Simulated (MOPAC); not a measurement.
# CH7BGeSi (SMILES B[CH]1[SiH2][GeH2]1): a chain of runs

Wanted: a geometry optimisation (singlet CH7BGeSi, PM6-D3H4), then a single-point energy (doublet B, PM6-D3H4), then the energy (triplet C, PM6-D3H4), then a single-point energy (triplet Ge, PM6-D3H4), then a single-point energy (doublet H, PM6-D3H4), then a single-point energy (triplet Si, PM6-D3H4) of CH7BGeSi and its partners. 

The results are computed with MOPAC 23.2.5.

7 further runs of the same task are left out: 1 that didn't finish, 6 set aside as unsound or not needed.

## 1. The molecule

CH7BGeSi has 11 atoms, charge 0, and is taken as a singlet. SMILES: `B[CH]1[SiH2][GeH2]1`. Geometry: a rough force-field guess. The run starts from this shape.

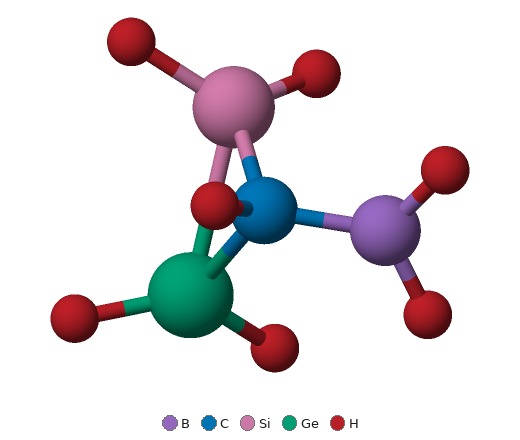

The structure, seen from a chosen angle (boron purple, carbon blue, silicon pink, germanium teal, hydrogen red).

## 2. A geometry optimisation at PM6-D3H4 (run 1)

Contents of ch7bgesi.mop:

```
CYCLES=200 DISP GNORM=0.1 PM6-D3H4 AUX(PRECISION=6) T=10M THREADS=1


B     -1.221600 1     1.106400 1    -0.142500 1
C      0.207300 1     0.655700 1     0.132300 1
Si     0.236800 1    -0.826300 1     1.177200 1
Ge     0.888800 1    -0.677200 1    -1.117500 1
H     -1.738000 1     1.038000 1    -1.251000 1
H     -1.866900 1     1.747600 1     0.682200 1
H      0.992200 1     1.436500 1     0.381500 1
H     -0.967800 1    -1.512300 1     1.393500 1
H      1.478000 1    -0.948600 1     2.065000 1
H      2.348500 1    -0.744900 1    -1.320800 1
H     -0.292000 1    -1.331700 1    -1.979200 1
```

On the command line:

```sh
$ mopac ch7bgesi.mop
```

ch7bgesi.out:

```text
MOPAC v23.2.5
PM6-D3H4 CALCULATION RESULTS

 *  PM6-D3H4   - CORRECT DISPERSION AND HYDROGEN BOND TERMS USING THE D3H4 METHOD
 *  THREADS=1  - MULTI-THREADING NOT USED
 *  CYCLES=    - DO A MAXIMUM OF 200 STEPS
 *  GNORM      - EXIT WHEN GRADIENT NORM DROPS BELOW 0.100
 *  AUX        - OUTPUT AUXILIARY INFORMATION
 *  DISP       - PRINT DISPERSION AND HYDROGEN BOND ENERGIES
CYCLES=200 DISP GNORM=0.1 PM6-D3H4 AUX(PRECISION=6) T=10M THREADS=1

   ATOM   CHEMICAL          X               Y               Z
  NUMBER   SYMBOL      (ANGSTROMS)     (ANGSTROMS)     (ANGSTROMS)

     1       B         -1.22160000  *   1.10640000  *  -0.14250000  *
     2       C          0.20730000  *   0.65570000  *   0.13230000  *
     3      Si          0.23680000  *  -0.82630000  *   1.17720000  *
     4      Ge          0.88880000  *  -0.67720000  *  -1.11750000  *
     5       H         -1.73800000  *   1.03800000  *  -1.25100000  *
     6       H         -1.86690000  *   1.74760000  *   0.68220000  *
     7       H          0.99220000  *   1.43650000  *   0.38150000  *
     8       H         -0.96780000  *  -1.51230000  *   1.39350000  *
     9       H          1.47800000  *  -0.94860000  *   2.06500000  *
    10       H          2.34850000  *  -0.74490000  *  -1.32080000  *
    11       H         -0.29200000  *  -1.33170000  *  -1.97920000  *

          CARTESIAN COORDINATES

    NO.       ATOM           X           Y           Z

     1         B         -1.2216      1.1064     -0.1425
     2         C          0.2073      0.6557      0.1323
     3        Si          0.2368     -0.8263      1.1772
     4        Ge          0.8888     -0.6772     -1.1175
     5         H         -1.7380      1.0380     -1.2510
     6         H         -1.8669      1.7476      0.6822
     7         H          0.9922      1.4365      0.3815
     8         H         -0.9678     -1.5123      1.3935
     9         H          1.4780     -0.9486      2.0650
    10         H          2.3485     -0.7449     -1.3208
    11         H         -0.2920     -1.3317     -1.9792

           Empirical Formula: C H7 B Si Ge  =    11 atoms

      MOLECULAR POINT GROUP   :   C1

      RHF CALCULATION, NO. OF DOUBLY OCCUPIED LEVELS = 11

          Geometry optimization using EF

          DIAGONAL MATRIX USED AS START HESSIAN

 CYCLE:     1 TIME:   0.008 TIME LEFT: 10.00M  GRAD.:   156.864 HEAT:  302.2785
 CYCLE:     2 TIME:   0.004 TIME LEFT: 10.00M  GRAD.:   107.824 HEAT:  292.3322
 CYCLE:     3 TIME:   0.004 TIME LEFT: 10.00M  GRAD.:    90.975 HEAT:  287.1682
 CYCLE:     4 TIME:   0.008 TIME LEFT: 10.00M  GRAD.:    85.512 HEAT:  284.6076
 CYCLE:     5 TIME:   0.004 TIME LEFT: 10.00M  GRAD.:    48.420 HEAT:  280.5425
 CYCLE:     6 TIME:   0.004 TIME LEFT: 10.00M  GRAD.:    47.785 HEAT:  277.9202
 CYCLE:     7 TIME:   0.004 TIME LEFT: 10.00M  GRAD.:    42.051 HEAT:  275.6017
 CYCLE:     8 TIME:   0.004 TIME LEFT: 10.00M  GRAD.:    46.354 HEAT:  274.9129
 CYCLE:     9 TIME:   0.004 TIME LEFT: 10.00M  GRAD.:    18.667 HEAT:  273.7936
 CYCLE:    10 TIME:   0.004 TIME LEFT: 10.00M  GRAD.:    13.940 HEAT:  273.3995
 CYCLE:    11 TIME:   0.004 TIME LEFT: 10.00M  GRAD.:    12.722 HEAT:  272.9738
 CYCLE:    12 TIME:   0.000 TIME LEFT: 10.00M  GRAD.:    10.383 HEAT:  272.7062
 CYCLE:    13 TIME:   0.004 TIME LEFT: 10.00M  GRAD.:     8.996 HEAT:  272.5472
 CYCLE:    14 TIME:   0.004 TIME LEFT: 10.00M  GRAD.:    11.080 HEAT:  272.2810
 CYCLE:    15 TIME:   0.004 TIME LEFT: 10.00M  GRAD.:    11.628 HEAT:  272.0670
 CYCLE:    16 TIME:   0.004 TIME LEFT: 10.00M  GRAD.:     8.875 HEAT:  271.8460
 CYCLE:    17 TIME:   0.004 TIME LEFT: 10.00M  GRAD.:     6.319 HEAT:  271.6855
 CYCLE:    18 TIME:   0.004 TIME LEFT: 10.00M  GRAD.:     4.942 HEAT:  271.6107
 CYCLE:    19 TIME:   0.000 TIME LEFT: 10.00M  GRAD.:     3.871 HEAT:  271.5367
 CYCLE:    20 TIME:   0.004 TIME LEFT: 10.00M  GRAD.:     2.993 HEAT:  271.4887
 CYCLE:    21 TIME:   0.004 TIME LEFT: 10.00M  GRAD.:     2.418 HEAT:  271.4617
 CYCLE:    22 TIME:   0.004 TIME LEFT: 10.00M  GRAD.:     2.248 HEAT:  271.4468
 CYCLE:    23 TIME:   0.004 TIME LEFT: 10.00M  GRAD.:     2.365 HEAT:  271.4324
 CYCLE:    24 TIME:   0.004 TIME LEFT: 10.00M  GRAD.:     2.482 HEAT:  271.4152
 CYCLE:    25 TIME:   0.004 TIME LEFT: 10.00M  GRAD.:     2.416 HEAT:  271.3967
 CYCLE:    26 TIME:   0.004 TIME LEFT: 10.00M  GRAD.:     2.343 HEAT:  271.3796
 CYCLE:    27 TIME:   0.004 TIME LEFT: 10.00M  GRAD.:     2.421 HEAT:  271.3630
 CYCLE:    28 TIME:   0.000 TIME LEFT: 10.00M  GRAD.:     2.671 HEAT:  271.3446
 CYCLE:    29 TIME:   0.004 TIME LEFT: 10.00M  GRAD.:     2.839 HEAT:  271.3248
 CYCLE:    30 TIME:   0.004 TIME LEFT: 10.00M  GRAD.:     2.997 HEAT:  271.3042
 CYCLE:    31 TIME:   0.004 TIME LEFT: 10.00M  GRAD.:     3.227 HEAT:  271.2828
 CYCLE:    32 TIME:   0.004 TIME LEFT: 10.00M  GRAD.:     3.206 HEAT:  271.2584
 CYCLE:    33 TIME:   0.004 TIME LEFT: 10.00M  GRAD.:     3.510 HEAT:  271.2350
 CYCLE:    34 TIME:   0.004 TIME LEFT: 10.00M  GRAD.:     3.860 HEAT:  271.2191
 CYCLE:    35 TIME:   0.004 TIME LEFT: 10.00M  GRAD.:     2.681 HEAT:  271.2015
 CYCLE:    36 TIME:   0.004 TIME LEFT: 10.00M  GRAD.:     2.442 HEAT:  271.1883
 CYCLE:    37 TIME:   0.004 TIME LEFT: 10.00M  GRAD.:     2.219 HEAT:  271.1729
 CYCLE:    38 TIME:   0.004 TIME LEFT: 10.00M  GRAD.:     1.631 HEAT:  271.1626
 CYCLE:    39 TIME:   0.000 TIME LEFT: 10.00M  GRAD.:     1.365 HEAT:  271.1563
 CYCLE:    40 TIME:   0.004 TIME LEFT: 10.00M  GRAD.:     1.108 HEAT:  271.1538
 CYCLE:    41 TIME:   0.004 TIME LEFT: 10.00M  GRAD.:     1.182 HEAT:  271.1514
 CYCLE:    42 TIME:   0.004 TIME LEFT: 10.00M  GRAD.:     1.249 HEAT:  271.1481
 CYCLE:    43 TIME:   0.004 TIME LEFT: 10.00M  GRAD.:     1.264 HEAT:  271.1439
 CYCLE:    44 TIME:   0.004 TIME LEFT: 10.00M  GRAD.:     1.070 HEAT:  271.1411
 CYCLE:    45 TIME:   0.004 TIME LEFT: 10.00M  GRAD.:     0.709 HEAT:  271.1391
 CYCLE:    46 TIME:   0.004 TIME LEFT: 10.00M  GRAD.:     0.592 HEAT:  271.1380
 CYCLE:    47 TIME:   0.004 TIME LEFT: 10.00M  GRAD.:     0.549 HEAT:  271.1373
 CYCLE:    48 TIME:   0.004 TIME LEFT: 10.00M  GRAD.:     0.531 HEAT:  271.1366
 CYCLE:    49 TIME:   0.000 TIME LEFT: 10.00M  GRAD.:     0.407 HEAT:  271.1360
 CYCLE:    50 TIME:   0.004 TIME LEFT: 10.00M  GRAD.:     0.313 HEAT:  271.1357
 CYCLE:    51 TIME:   0.004 TIME LEFT: 10.00M  GRAD.:     0.344 HEAT:  271.1354
 CYCLE:    52 TIME:   0.004 TIME LEFT: 10.00M  GRAD.:     0.409 HEAT:  271.1352
 CYCLE:    53 TIME:   0.004 TIME LEFT: 10.00M  GRAD.:     0.389 HEAT:  271.1348
 CYCLE:    54 TIME:   0.004 TIME LEFT: 10.00M  GRAD.:     0.178 HEAT:  271.1345
 CYCLE:    55 TIME:   0.004 TIME LEFT: 10.00M  GRAD.:     0.103 HEAT:  271.1345
 CYCLE:    56 TIME:   0.004 TIME LEFT: 10.00M  GRAD.:     0.086 HEAT:  271.1344

     GRADIENT =  0.08561 IS LESS THAN CUTOFF =  0.10000

 -------------------------------------------------------------------------------
 CYCLES=200 DISP GNORM=0.1 PM6-D3H4 AUX(PRECISION=6) T=10M THREADS=1

     GEOMETRY OPTIMISED USING EIGENVECTOR FOLLOWING (EF).
     SCF FIELD WAS ACHIEVED

                              PM6-D3H4 CALCULATION

          FINAL HEAT OF FORMATION =        271.13445 KCAL/MOL =    1134.42653 KJ/MOL

          TOTAL ENERGY            =      -9558.62355 KCAL/MOL = ELECTRONIC ENERGY + CORE-CORE REPULSION
          ENERGY OF ATOMS         =       9829.78118 KCAL/MOL
                              SUM =        271.15763 KCAL/MOL
          DISPERSION ENERGY       =         -0.74798 KCAL/MOL
          H - H CORRECTION ENERGY =          0.72480 KCAL/MOL
                              SUM =        271.13445 KCAL/MOL = FINAL HEAT OF FORMATION

          TOTAL ENERGY            =       -414.50115 EV
          ELECTRONIC ENERGY       =      -1487.86473 EV
          CORE-CORE REPULSION     =       1073.36358 EV
          COSMO AREA              =        140.94 SQUARE ANGSTROMS
          COSMO VOLUME            =        138.99 CUBIC ANGSTROMS

          GRADIENT NORM           =          0.08561          =       0.02581 PER ATOM
          IONIZATION POTENTIAL    =          8.999500 EV
          HOMO LUMO ENERGIES (EV) =         -9.000 -0.303
          NO. OF FILLED LEVELS    =         11
          MOLECULAR WEIGHT        =        130.5518         POINT GROUP:  C1

          MOLECULAR DIMENSIONS (Angstroms)

            Atom       Atom       Distance
            H    10    H     6     5.20258
            H     9    H    11     4.38602
            H     7    H     8     3.74218

          SCF CALCULATIONS        =         58

          WALL-CLOCK TIME         =      0.215 SECONDS
          COMPUTATION TIME        =      0.217 SECONDS

   ATOM   CHEMICAL          X               Y               Z
  NUMBER   SYMBOL      (ANGSTROMS)     (ANGSTROMS)     (ANGSTROMS)

     1       B         -1.33840909  *   1.36907821  *  -0.09034030  *
     2       C          0.04460978  *   0.71159116  *   0.13747667  *
     3      Si          0.31912400  *  -0.89564068  *   0.99695634  *
     4      Ge          0.95658391  *  -0.86504993  *  -1.00716831  *
     5       H         -2.06715803  *   0.96647017  *  -0.93441175  *
     6       H         -1.62409133  *   2.26644139  *   0.63306414  *
     7       H          0.77193806  *   1.52597009  *   0.32151175  *
     8       H         -0.87283234  *  -1.67968205  *   1.39467028  *
     9       H          1.30053081  *  -0.90779690  *   2.10595635  *
    10       H          2.31585027  *  -0.36619102  *  -1.51472068  *
    11       H          0.06410706  *  -1.21358385  *  -2.20842872  *

                             CARTESIAN COORDINATES

   1    B       -1.338409095     1.369078211    -0.090340305
   2    C        0.044609781     0.711591161     0.137476668
   3   Si        0.319124000    -0.895640685     0.996956337
   4   Ge        0.956583908    -0.865049929    -1.007168309
   5    H       -2.067158028     0.966470167    -0.934411752
   6    H       -1.624091333     2.266441394     0.633064136
   7    H        0.771938062     1.525970089     0.321511754
   8    H       -0.872832338    -1.679682046     1.394670277
   9    H        1.300530815    -0.907796903     2.105956351
  10    H        2.315850271    -0.366191024    -1.514720680
  11    H        0.064107057    -1.213583848    -2.208428716

           Empirical Formula: C H7 B Si Ge  =    11 atoms

      MOLECULAR POINT GROUP   :   C1

                  EIGENVALUES
 -24.37553 -19.12543 -17.23046 -16.14772 -13.43871 -12.17307 -11.44344 -11.40163
 -11.29591  -9.93300  -8.99950  -0.30312  -0.10143   0.19693   0.56026   0.98648
   1.26414   1.48896   2.24840   2.70227   3.16809   3.28522   3.88991   4.33457
   4.40913   5.27282   6.14873   6.42334

              NET ATOMIC CHARGES AND DIPOLE CONTRIBUTIONS

  ATOM NO.   TYPE          CHARGE      No. of ELECS.   s-Pop       p-Pop       d-Pop
    1          B           0.020480        2.9795     1.13514     1.84438
    2          C          -0.526745        4.5267     1.13982     3.38692
    3         Si           0.367250        3.6327     1.17876     1.87916     0.57484
    4         Ge          -0.474569        4.4746     1.21031     3.26426
    5          H           0.043592        0.9564     0.95641
    6          H           0.038085        0.9619     0.96192
    7          H           0.190490        0.8095     0.80951
    8          H           0.021370        0.9786     0.97863
    9          H           0.024962        0.9750     0.97504
   10          H           0.143812        0.8562     0.85619
   11          H           0.151273        0.8487     0.84873
 DIPOLE           X         Y         Z       TOTAL
 POINT-CHG.    -0.173    -0.677     1.657     1.798
 HYBRID         0.488     0.717    -0.813     1.189
 SUM            0.315     0.040     0.844     0.901

          ATOMIC ORBITAL ELECTRON POPULATIONS

     Atom    s        px        py        pz      x^2-y^2     xz        z^2       yz        xy
    1  B   1.13514   0.69245   0.55830   0.59363
    2  C   1.13982   1.14385   1.10260   1.14047
    3 Si   1.17876   0.70349   0.52401   0.65165   0.08641   0.16764   0.10911   0.09658   0.11510
    4 Ge   1.21031   1.07010   1.08985   1.10431
    5  H   0.95641
    6  H   0.96192
    7  H   0.80951
    8  H   0.97863
    9  H   0.97504
   10  H   0.85619
   11  H   0.84873

 *                    *
 * JOB ENDED NORMALLY *
 *                    *

 TOTAL JOB TIME:             0.21 SECONDS

 == MOPAC DONE ==
```

Wall time 0.24 s (1 thread of Arm Neoverse N1, shared host).

The path in brief:

| step | energy from the first frame kept (eV) | largest force (eV/Å) |
| --- | --- | --- |
| 0 | 0.0000 | 4.1794 |
| 3 | -0.7663 | 2.5052 |
| 6 | -1.1568 | 0.8317 |
| 9 | -1.2523 | 0.2682 |
| 12 | -1.2893 | 0.2353 |
| 15 | -1.3197 | 0.2117 |
| 18 | -1.3331 | 0.0825 |
| 21 | -1.3370 | 0.0465 |
| 24 | -1.3392 | 0.0531 |
| 27 | -1.3414 | 0.0569 |
| 30 | -1.3441 | 0.0704 |
| 33 | -1.3469 | 0.0772 |
| 36 | -1.3489 | 0.0593 |
| 39 | -1.3497 | 0.0304 |
| 42 | -1.3501 | 0.0283 |
| 45 | -1.3504 | 0.0128 |
| 48 | -1.3505 | 0.0083 |
| 51 | -1.3505 | 0.0116 |
| 54 | -1.3505 | 0.0022 |
| 55 | -1.3505 | 0.0016 |

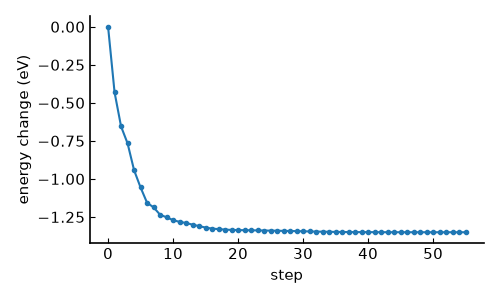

Energy along the run.

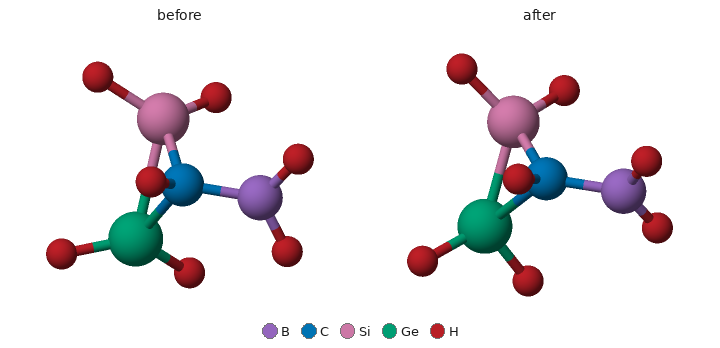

Before and after, at one scale.

After the run. Bond lengths: B1–C2 1.548 Å, C2–Si3 1.843 Å, Si3–Ge4 2.103 Å, B1–H5 1.186 Å, B1–H6 1.188 Å, C2–H7 1.107 Å, Si3–H8 1.481 Å, Si3–H9 1.481 Å, Ge4–H10 1.534 Å, Ge4–H11 1.537 Å. Some angles: B1–C2–Si3 124.9°, C2–Si3–Ge4 65.7°, B1–C2–H7 107.4°, Si3–C2–H7 117.8°, C2–B1–H5 120.6°, C2–B1–H6 116.5°, C2–Si3–H8 117.8°, C2–Si3–H9 117.1°, Ge4–Si3–H8 120.5°, Ge4–Si3–H9 120.9°. A long bond or contact: C2–Ge4 2.151 Å.

## 3. The B atom: a single-point energy at PM6-D3H4 (run 2)

Contents of b.mop:

```
PM6-D3H4 DOUBLET CHARGE=0 1SCF UHF DISP AUX(PRECISION=9) THREADS=1
B, PM6-D3H4

B      0.000000 1     0.000000 1     0.000000 1
```

Run the same way, it converges to -1.82044 Eh (log not shown).

## 4. The C atom: the energy at PM6-D3H4 (run 3)

Contents of job.mop:

```
DISP 1SCF UHF TRIPLET PM6-D3H4 AUX(PRECISION=6) T=10M THREADS=1
energy of C

C 0.000000 1 0.000000 1 0.000000 1
```

Run the same way, it converges to -4.23358 Eh (log not shown).

## 5. The Ge atom: a single-point energy at PM6-D3H4 (run 4)

Contents of job.mop:

```
PM6-D3H4 DISP UHF 1SCF TRIPLET AUX(PRECISION=6) T=10M THREADS=1
Ge

Ge     0.000000 1     0.000000 1     0.000000 1
```

Run the same way, it converges to -2.81767 Eh (log not shown).

## 6. The H atom: a single-point energy at PM6-D3H4 (run 5)

Contents of h.mop:

```
PM6-D3H4 DOUBLET DISP UHF 1SCF AUX(PRECISION=6) T=10M THREADS=1
H

H 0.000000 1 0.000000 1 0.000000 1
```

Run the same way, it converges to -0.41332 Eh (log not shown).

## 7. The Si atom: the energy at PM6-D3H4 (run 6)

Contents of run.mop:

```
PM6-D3H4 UHF 1SCF DISP TRIPLET AUX(PRECISION=6) T=10M THREADS=1
Si energy

Si     0.000000 +1     0.000000 +1     0.000000 +1
```

Run the same way, it converges to -2.51471 Eh (log not shown).

## 8. What came out

| quantity | value |
| --- | --- |
| run 1, PM6-D3H4: total energy at the end | -15.23264 Eh |
| run 1, PM6-D3H4: dipole moment | 0.90 D |
| run 1, PM6-D3H4: HOMO energy | -9.00 eV |
| run 1, PM6-D3H4: LUMO energy | -0.30 eV |
| run 1, PM6-D3H4: HOMO–LUMO gap | 8.70 eV |
| run 1, PM6-D3H4: dispersion energy | -3.13 kJ/mol |
| run 1, PM6-D3H4: heat of formation | 271.1 kcal/mol |
| B atom: total energy | -1.82044 Eh |
| B atom: dipole moment | 0.00 D |
| B atom: HOMO energy (over α and β) | -5.78 eV |
| B atom: LUMO energy (over α and β) | -0.09 eV |
| B atom: heat of formation | 135.7 kcal/mol |
| B atom: ⟨S²⟩ | 0.750 |
| C atom: total energy | -4.23358 Eh |
| C atom: dipole moment | 0.00 D |
| C atom: HOMO energy (over α and β) | -8.76 eV |
| C atom: LUMO energy (over α and β) | 0.08 eV |
| C atom: heat of formation | 170.9 kcal/mol |
| C atom: ⟨S²⟩ | 2.000 |
| Ge atom: total energy | -2.81767 Eh |
| Ge atom: dipole moment | 0.00 D |
| Ge atom: HOMO energy (over α and β) | -6.88 eV |
| Ge atom: LUMO energy (over α and β) | -1.96 eV |
| Ge atom: heat of formation | 89.5 kcal/mol |
| Ge atom: ⟨S²⟩ | 2.000 |
| H atom: total energy | -0.41332 Eh |

The optimisation (run 1, PM6-D3H4) took 55 steps and changed the energy by -1.351 eV.
